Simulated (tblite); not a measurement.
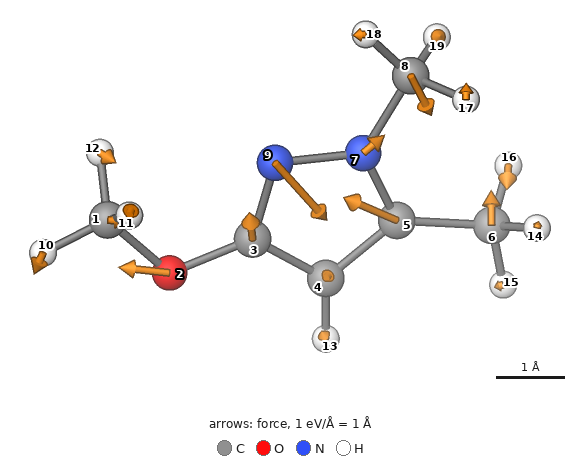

Starting geometry of C6H10N2O with the computed forces as orange arrows. A ball-and-stick model, seen at a tilt.

Computed with GFN2-xTB geometry optimisation, gas phase in tblite 0.8.0. 

> What follows when this structure is relaxed?

It isn't relaxed: the largest force vector, on N9, is 1.40 eV/Å. The final displacements follow the starting forces only in part (cosine between the two patterns 0.57). The energy falls by 8.46 kJ/mol in 18 geometry steps. The largest moves after the best rigid fit, 0.043 Å, are those of H10 and H18. Largest moves by element: H 0.043 Å, C 0.031 Å, N 0.030 Å, O 0.017 Å. Among the contacts that change: C5–N7 1.373 → 1.351 Å, C1–O2 1.429 → 1.411 Å, C6–H16 1.107 → 1.090 Å, N7–C8 1.446 → 1.432 Å. Among the angles between lasting bonds that change: N7–C8–H17 108.1° → 110.9°, N7–C8–H18 109.9° → 107.4°, H11–C1–H12 110.9° → 108.4°.
